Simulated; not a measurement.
```sh
dft run in.yaml --threads 2 --pin off --events-out ev --progress --plain --max-ram 4352MiB
```

```yaml
crystal:
  periodic: [false, false, false]
  atoms:
    - {symbol: Al, position_ang: [-0.850534, 0.740836, -0.918280]}
    - {symbol: Al, position_ang: [-0.275673, -0.558556, 1.363733]}
    - {symbol: Cl, position_ang: [1.474010, -1.824290, 1.741697]}
    - {symbol: Cl, position_ang: [0.543008, -1.798850, -1.585842]}
    - {symbol: H, position_ang: [1.221993, -1.954855, -0.480036]}
    - {symbol: H, position_ang: [0.597102, 0.668728, 0.149026]}
basis:
  gaussian: {orbitals: def2-TZVPP}
correlation: {method: ccsd_t}
```

What structure does this define?

It has 6 atoms: 2 aluminium, 2 chlorine and 2 hydrogen (Al2Cl2H2). Judged by distances it falls into 2 fragments: Al2ClH, HCl. The point group is C1. Coordination: 1 Al bent.

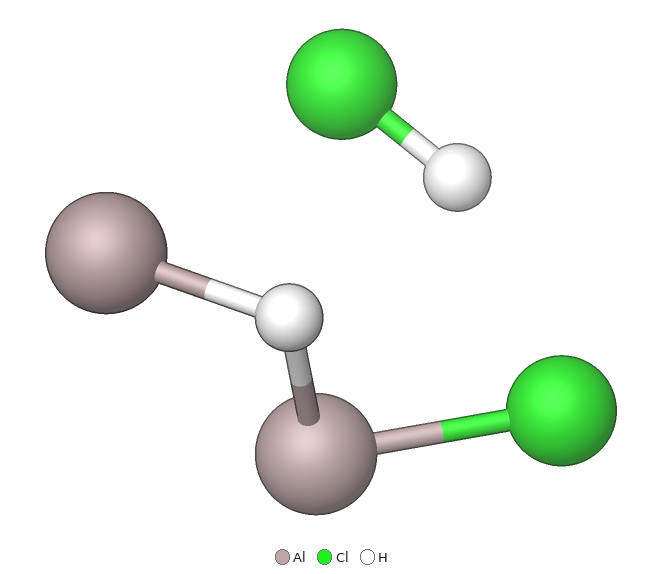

The CCSD(T)/def2-TZVPP run behind this (6 atoms in its input) took 50 s of wall time on 2 threads of Intel Xeon Platinum 8259CL. The host was shared with other jobs. The program was a development build.
